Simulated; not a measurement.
# 1T-TiS₂ monolayer: how its atoms lie

1T-TiS₂ monolayer; a = 3.370 Å in the plane. Cell and atoms were relaxed with PBE with D3(BJ) dispersion.

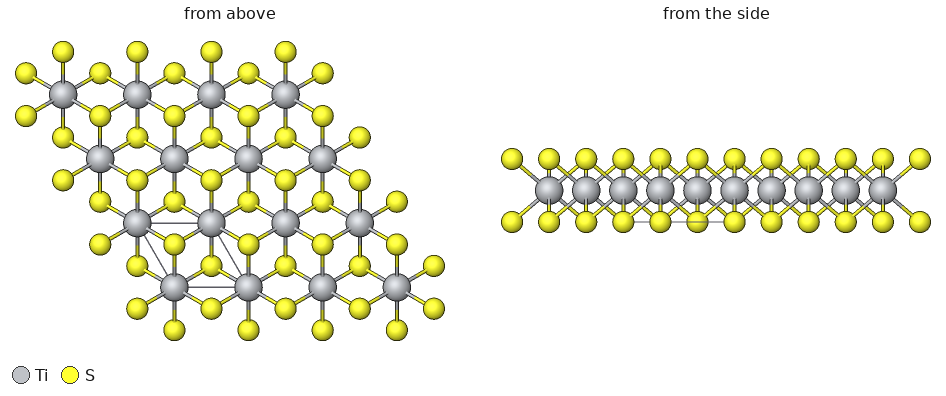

From bottom to top the planes hold S, Ti, S, and the layer measures 2.86 Å from the lowest to the highest nuclei. Each Ti has six S neighbours, 2.42 Å away, at the corners of an octahedron. Seen from above, the upper and lower neighbours of Ti show at different places, turned by about 60°, which tells the octahedron from a prism.

Measured cost: 26 s on 2 threads of Arm Neoverse V2, shared host (cell relaxation, PBE-D3(BJ), TiS2, 3 atoms, k-mesh 12×12×1, cutoff 420 eV).
